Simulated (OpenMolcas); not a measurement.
# Run report: BF$_{4}$ (charge −1), single-point calculation (part 1 of 3)

The run: single-point calculation of BF$_{4}$, charge −1, SMILES F[B-](F)(F)F. Method and program: NEVPT2/ANO-R1, sfX2C (OpenMolcas 26.06).

The atoms were displaced at random from an optimised geometry.

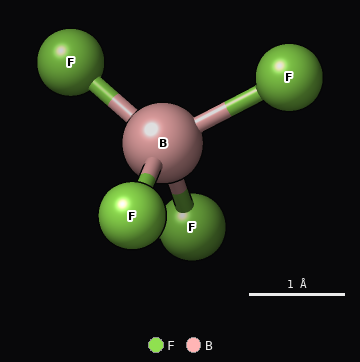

Figure 1. The structure (ball-and-stick view, seen at a tilt).

### The input
```
* BF4 NEVPT2

&GATEWAY
 Coord
 5
 angstrom
 F       -0.059690      -0.035647       1.403206
 B       -0.036411      -0.029061       0.055656
 F        1.010466      -0.969235      -0.533199
 F       -1.266437      -0.330495      -0.553629
 F        0.372868       1.225448      -0.404338
 Basis = ANO-R1
 Group = NoSym

&SEWARD

&RASSCF
 FileOrb = $CurrDir/step2.RasOrb
 Spin = 1
 Nactel = 10 0 0
 Inactive = 16
 Ras2 = 10
 OrbListing = Few

&CASPT2
 SC-NEVPT2
```

Launched with:
```bash
export MOLCAS_MEM=1860
pymolcas step11.inp > step11.log
```

### Output
```
--- Start Module: gateway ---

                                              &GATEWAY

                       available to each process: 1.9 GB of memory, 1 thread

++    Symmetry information:
      ---------------------

                    Character Table for C1

                             E
                    a        1  x, y, xy, Rz, z, xz, Ry, yz, Rx, I
--

++    Basis set information:
      ----------------------

      Basis set label: F.ANO-R...3S2P1D.

      Electronic valence basis set:
      ------------------
      Associated Effective Charge   9.000000 au
      Associated Actual Charge      9.000000 au
      Nuclear Model: Finite nucleus - Gaussian distribution
        Gaussian exponent, Xi/bohr**(-2):  5.35469E+08

      Shell  nPrim  nBasis  Cartesian Spherical Contaminant
         s      13       3        X
         p       8       2        X
         d       4       1                 X

      Basis set label: B.ANO-R...3S2P1D.

      Electronic valence basis set:
      ------------------
      Associated Effective Charge   5.000000 au
      Associated Actual Charge      5.000000 au
      Nuclear Model: Finite nucleus - Gaussian distribution
        Gaussian exponent, Xi/bohr**(-2):  7.11787E+08

      Shell  nPrim  nBasis  Cartesian Spherical Contaminant
         s      12       3        X
         p       7       2        X
         d       3       1                 X

      Basis set label: F.ANO-R...3S2P1D.

      Electronic valence basis set:
      ------------------
      Associated Effective Charge   9.000000 au
      Associated Actual Charge      9.000000 au
      Nuclear Model: Finite nucleus - Gaussian distribution
        Gaussian exponent, Xi/bohr**(-2):  5.35469E+08

      Shell  nPrim  nBasis  Cartesian Spherical Contaminant
         s      13       3        X
         p       8       2        X
         d       4       1                 X
--

++    Molecular structure info:
      -------------------------

                    ************************************************
                    **** Cartesian Coordinates / bohr, angstrom ****
                    ************************************************

     Center  Label                x              y              z                     x              y              z
        1      F1              -0.112798      -0.067363       2.651675             -0.059690      -0.035647       1.403206
        2      B2              -0.068807      -0.054917       0.105175             -0.036411      -0.029061       0.055656
        3      F3               1.909504      -1.831589      -1.007600              1.010466      -0.969235      -0.533199
        4      F4              -2.393219      -0.624545      -1.046207             -1.266437      -0.330495      -0.553629
        5      F5               0.704618       2.315761      -0.764088              0.372868       1.225448      -0.404338

                    ***************************************
                    *    InterNuclear Distances / bohr    *
                    ***************************************

               1 F1            2 B2            3 F3            4 F4            5 F5
    1 F1       0.000000
    2 B2       2.546911        0.000000
    3 F3       4.537895        2.882454        0.000000
    4 F4       4.380081        2.655758        4.468990        0.000000
    5 F5       4.244395        2.640818        4.325686        4.280372        0.000000

                    *******************************************
                    *    InterNuclear Distances / angstrom    *
                    *******************************************

               1 F1            2 B2            3 F3            4 F4            5 F5
    1 F1       0.000000
    2 B2       1.347767        0.000000
    3 F3       2.401351        1.525329        0.000000
    4 F4       2.317839        1.405366        2.364888        0.000000
    5 F5       2.246037        1.397461        2.289054        2.265076        0.000000

                    **************************************
                    *    Valence Bond Angles / degree    *
                    **************************************
                          Atom centers                 Phi
                      1 F1       2 B2       3 F3       113.26
                      1 F1       2 B2       4 F4       114.66
                      1 F1       2 B2       5 F5       109.79
                      3 F3       2 B2       4 F4       107.53
                      3 F3       2 B2       5 F5       103.02
                      4 F4       2 B2       5 F5       107.83
--

            Nuclear Potential Energy            178.46498249 au

--- Stop Module: gateway /rc=_RC_ALL_IS_WELL_ ---

--- Start Module: seward ---

                                              &SEWARD

                       available to each process: 1.9 GB of memory, 1 thread

               SEWARD will generate:
                  Multipole Moment integrals up to order  2
                  Kinetic Energy integrals
                  Nuclear Attraction integrals (finite nuclei - Gaussian type)
                  One-Electron Hamiltonian integrals
                  Velocity integrals
                  Relativistic X2C integrals
                  Orbital angular momentum around (  0.0149  -0.0523  -0.0230 )
                  Velocity quadrupole around (  0.0149  -0.0523  -0.0230 )
                  Atomic mean-field integrals
                  Two-Electron Repulsion integrals

                   Integrals are discarded if absolute value <: 1.00E-14
                   Integral cutoff threshold is set to       <: 1.00E-16

            Nuclear Potential Energy            178.46498249 au

      Basis set specifications :
      Symmetry species         a
      Basis functions           70

--- Stop Module: seward /rc=_RC_ALL_IS_WELL_ ---
--- Module seward spent 3 seconds ---

--- Start Module: rasscf ---

                                              &RASSCF

                       available to each process: 1.9 GB of memory, 1 thread

      Header of the ONEINT file:
      --------------------------

      OrdInt status: non-squared

      Cartesian coordinates in angstrom:
      -----------------------------------------------------
      No.  Label        X            Y            Z
      -----------------------------------------------------
       1   F1        -0.05969000  -0.03564700   1.40320600
       2   B2        -0.03641100  -0.02906100   0.05565600
       3   F3         1.01046600  -0.96923500  -0.53319900
       4   F4        -1.26643700  -0.33049500  -0.55362900
       5   F5         0.37286800   1.22544800  -0.40433800
      -----------------------------------------------------
      Nuclear repulsion energy =  178.46498249

++    Wave function specifications:
      -----------------------------

      Number of closed shell electrons          32
      Number of electrons in active shells      10
      Max number of holes in RAS1 space          0
      Max nr of electrons in RAS3 space          0
      Number of inactive orbitals               16
      Number of active orbitals                 10
      Number of secondary orbitals              44
      Spin quantum number                      0.0
      State symmetry                             1
--

++    Orbital specifications:
      -----------------------

      Symmetry species                           1
                                                 a
      Frozen orbitals                            0
      Inactive orbitals                         16
      Active orbitals                           10
      RAS1 orbitals                              0
      RAS2 orbitals                             10
      RAS3 orbitals                              0
      Secondary orbitals                        44
      Deleted orbitals                           0
      Number of basis functions                 70
--

++    CI expansion specifications:
      ----------------------------

      Number of CSFs                         19404
      Number of spin combinations            31878
      Number of determinants                 63504
      Number of root(s) required                 1
      Root chosen for geometry opt.              1
      CI root used                               1

      highest root included in the CI            1
      max. size of the explicit Hamiltonian    200
--

++    Optimization specifications:
      ----------------------------

      RASSCF algorithm: Conventional
      Maximum number of macro iterations       200
      Maximum number of SX iterations          100
      Threshold for RASSCF energy            1.000E-08
      Threshold for max MO rotation          1.000E-01
      Threshold for max BLB element          1.000E-04
      Level shift parameter                  5.000E-01
      Make Quasi-Newton update
--

      The MO-coefficients are taken from the file:
      step2.RasOrb
      Title: RASSCF average (pseudo-natural) orbitals

      Total molecular charge   -1.00

      ************************************************************************************************************************
      *                                            Wave function control section                                             *
      ************************************************************************************************************************

                                         RASSCF iterations: Energy and convergence statistics
                                         ----------------------------------------------------

          iter iter root      energy       change     param      element    value   shift minimum  type update hh:mm:ss
 Nr of preliminary CI iterations:   5
        1   1   10    1  -423.34574634    0.00E+00  -1.91E-02   20  35 1 -2.67E-02*  0.00   0.00    SX    NO    0:00:00
        2   3   10    1  -423.35256596   -6.82E-03* -9.49E-03   12  34 1 -7.19E-03*  0.00   0.00    SX    NO    0:00:00
        3   1    9    1  -423.35308158   -5.16E-04* -7.07E-03   14  24 1  2.76E-03*  0.00   0.00    SX    NO    0:00:00
        4   3    9    1  -423.35319073   -1.09E-04* -6.32E-03   11  25 1 -1.16E-03*  0.00   0.00    SX    NO    0:00:00
        5   3    8    1  -423.35322709   -3.64E-05* -1.74E-02   14  24 1  5.55E-04*  0.00   2.05    QN   YES    0:00:00
        6   4    8    1  -423.35327396   -4.69E-05*  1.44E-02    9  22 1  5.92E-04*  0.00   1.45    QN   YES    0:00:00
        7   4    9    1  -423.35329607   -2.21E-05* -1.60E-02   11  25 1  6.57E-04*  0.00   1.93    QN   YES    0:00:00
        8   4    8    1  -423.35331335   -1.73E-05* -6.71E-03   11  25 1  4.28E-04*  0.00   1.42    QN   YES    0:00:00
        9   4    7    1  -423.35331845   -5.10E-06* -1.89E-03    9  47 1 -1.42E-04*  0.00   1.32    QN   YES    0:00:00
       10   3    7    1  -423.35331985   -1.40E-06* -1.75E-03   14  24 1  7.17E-05   0.00   1.48    QN   YES    0:00:00
       11   4    7    1  -423.35332062   -7.65E-07* -1.72E-03   11  25 1 -1.12E-04*  0.00   1.55    QN   YES    0:00:00
       12   4    7    1  -423.35332112   -5.05E-07* -1.49E-03   11  25 1 -7.00E-05   0.00   1.59    QN   YES    0:00:00
       13   4    6    1  -423.35332139   -2.69E-07* -1.23E-03   20  49 1 -2.08E-05   0.00   1.55    QN   YES    0:00:00
       14   3    7    1  -423.35332155   -1.57E-07* -1.47E-03   14  24 1 -3.45E-05   0.00   1.83    QN   YES    0:00:00
       15   3    7    1  -423.35332169   -1.38E-07*  1.15E-03   11  25 1  4.58E-05   0.00   1.64    QN   YES    0:00:00
       16   3    6    1  -423.35332177   -7.75E-08*  3.92E-04   11  25 1  2.45E-05   0.00   1.41    QN   YES    0:00:00
       17   3    5    1  -423.35332179   -2.10E-08*  1.09E-04   10  50 1 -1.12E-05   0.00   1.21    QN   YES    0:00:00
       18   1    5    1  -423.35332179   -2.49E-09   2.18E-05   10  50 1  6.65E-06   0.00   1.02    QN   YES    0:00:00
      Convergence after 18 iterations
       19   1    5    1  -423.35332179   -3.00E-10   2.18E-05   11  25 1 -1.34E-06   0.00   1.02    QN   YES    0:00:00

      ************************************************************************************************************************
                                                      Wave function printout:
                       occupation of active orbitals, and spin coupling of open shells (u,d: Spin up or down)
      ************************************************************************************************************************

      Note: transformation to natural orbitals
      has been made, which may change the order of the CSFs.

      printout of CI-coefficients larger than  0.05 for root  1
      energy=    -423.353322
      conf/sym  1111111111     Coeff  Weight
             1  2222200000   0.98038 0.96114

      Natural orbitals and occupation numbers for root  1
      sym 1:   1.980467   1.988713   1.982516   1.984902   1.984054   0.022238   0.017787   0.009561   0.013488   0.016273

      ************************************************************************************************************************
      *                                                    Final results                                                     *
      ************************************************************************************************************************

++    Final optimization conditions:
      ------------------------------

      Average CI energy                            -423.35332179
      RASSCF energy for state  1                   -423.35332179
      Super-CI energy                                -0.00000000
      RASSCF energy change                            0.00000000
      Max change in MO coefficients               5.107E-05
      Max non-diagonal density matrix element     2.185E-05
      Maximum BLB matrix element                 -1.345E-06
      (orbital pair  11,  25 in symmetry   1)
      Norm of electronic gradient            6.813E-06
--

      Final state energy(ies):
      ------------------------

::    RASSCF root number  1 Total energy:   -423.35332179

++    Molecular orbitals:
      -------------------

      Pseudonatural active orbitals and approximate occupation numbers

      Molecular orbitals for symmetry species 1: a
```

Run time: the OpenMolcas run behind this (5 atoms in its input) took 18 s on one thread of Intel Xeon 6975P-C (Granite Rapids). The host was shared with other jobs.
